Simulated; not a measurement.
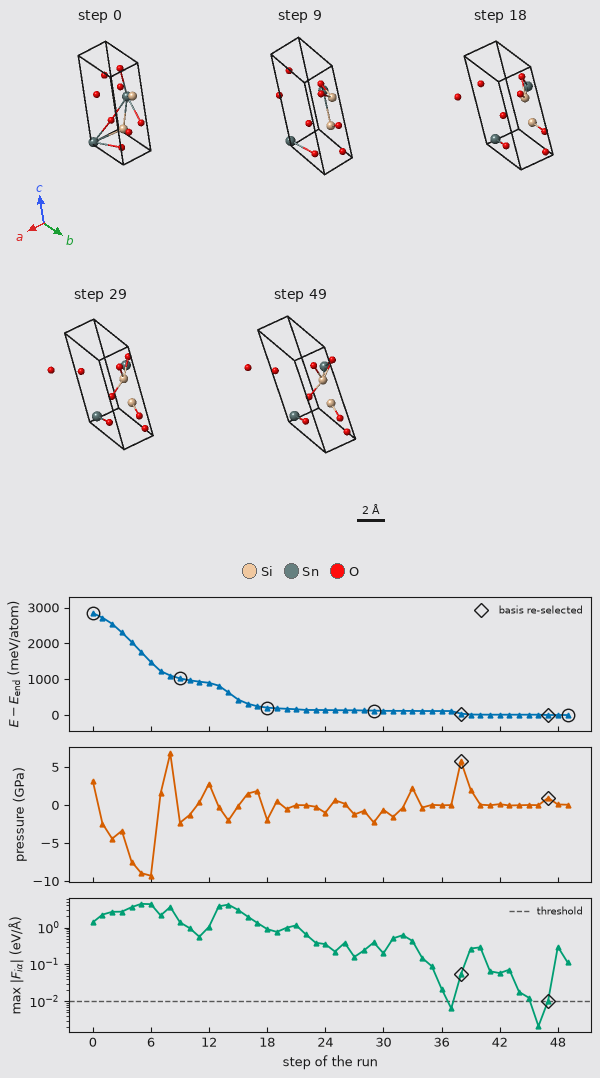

Frames of a relaxation of crystalline SiSnO$_{4}$ (built on the NdInCu4-216 type type), marked on the history of the run. A ball-and-stick model of the cell of the calculation, reduced to other axes, seen slightly off an axis. Lengths and directions refer to the drawn axes.

Case: shaken.

Level of theory: DFT, PBEsol, plane waves, PAW. Set-up: plane-wave cutoff 420 eV; k-point mesh 6 × 6 × 6; occupations fermi dirac; smearing width 0.05 eV; no spin polarisation; cell and atoms relaxed; force threshold 0.01 eV/Å; at most 120 steps.

Q: What happens along the run?

A: The run was cut off at its time limit before the relaxation converged, so the last structure is only a point on the way. The atom that moves furthest relative to the cell is an O atom (2.89 Å roughly along [1 −1 0]). By element the largest moves are O 2.89 Å, Sn 1.04 Å, Si 0.92 Å. Cell: a 4.523 → 5.343 Å (+18.1 %), b 4.523 → 5.460 Å (+20.7 %), c 7.749 → 8.460 Å (+9.2 %), α 89.9° → 97.2°, β 73.7° → 66.6°, γ 60.3° → 58.1°. Volume +33.3 %. Near-neighbour distances that change, for instance: O–Sn 2.570 → 4.667 Å, O–Sn 2.536 → 4.497 Å, O–Sn 2.619 → 4.341 Å, O–Sn 2.523 → 4.152 Å. New near contacts form: O–Si (2.37 → 1.65 Å), O–Si (2.47 → 1.62 Å), O–Si (2.49 → 1.63 Å), O–Si (2.55 → 1.69 Å). Near contacts open: O–Sn (2.46 → 3.67 Å). Bond angles that change, for instance: Si–Sn–O 61.4° → 134.0°, O–Sn–O 148.6° → 115.9°, Sn–Si–Sn 104.8° → 133.0°. The space group stays P1 (No. 1). After 47 accepted moves (49 points after the start) the energy has fallen by 2847 meV per atom. The largest force component goes from 1.4 to 0.11 eV/Å. Pressure: 3.20 GPa at the start and 0.05 GPa at the end. The SCF was repeated twice at an unchanged geometry on a basis and grid sized afresh for the cell, which shifted the energy by 72.5 meV per atom at most. Energy changes below include the shifts from bases selected anew. From step 0 to 9: an O atom moves most (1.46 Å), volume +13.2 %, energy −1825 meV per atom. From step 9 to 18: an O atom moves most (1.26 Å), volume +8.8 %, energy −816 meV per atom. From step 18 to 29: an O atom moves most (0.81 Å), volume −2.0 %, energy −82.8 meV per atom. From step 29 to 49: an O atom moves most (0.57 Å), volume +10.5 %, energy −123 meV per atom.

```csv
step,"E − E(0), meV/atom","largest force component, eV/Å","pressure, GPa","volume, Å³/atom",note
0,0.00,1.3804,3.20,10.863,
1,-128.04,2.2418,-2.42,11.266,
2,-299.64,2.6647,-4.41,11.339,
3,-541.15,2.6880,-3.38,11.181,
4,-803.64,3.5552,-7.42,11.371,
5,-1087.50,4.3840,-8.93,11.443,
6,-1369.48,4.2995,-9.28,11.612,
7,-1618.72,2.1229,1.53,11.365,
8,-1743.69,3.6134,6.80,11.833,
9,-1824.95,1.3822,-2.31,12.301,
10,-1877.10,0.9626,-1.29,12.383,
12,-1946.88,1.0486,2.84,12.404,
14,-2216.81,4.1767,-2.02,12.757,
16,-2531.16,1.9740,1.52,12.818,
18,-2640.54,0.9064,-1.95,13.377,
20,-2671.91,0.9856,-0.50,13.010,
22,-2704.83,0.6499,-0.01,12.671,
24,-2708.01,0.3551,-1.00,12.743,
26,-2713.03,0.3855,0.18,12.719,
28,-2719.16,0.2406,-0.75,12.977,
31,-2730.51,0.5099,-1.54,13.067,
33,-2732.07,0.4325,2.25,12.969,
35,-2734.35,0.0891,0.03,13.063,
37,-2734.41,0.0064,0.00,13.062,
39,-2832.11,0.2698,2.04,13.585,
41,-2836.80,0.0653,-0.02,14.126,
43,-2836.74,0.0723,-0.05,14.197,
45,-2836.79,0.0126,0.02,14.191,
47,-2846.64,0.0104,0.95,14.196,"same geometry, new basis"
49,-2846.68,0.1146,0.05,14.478,
```

Cost: the PBEsol relaxation behind this (12 atoms in its input) was stopped at its time limit after 19 min of wall time on one NVIDIA H100 GPU, with 2 threads of AMD EPYC 7R13 (Zen 3). The host was shared with other jobs. The program was a development build.
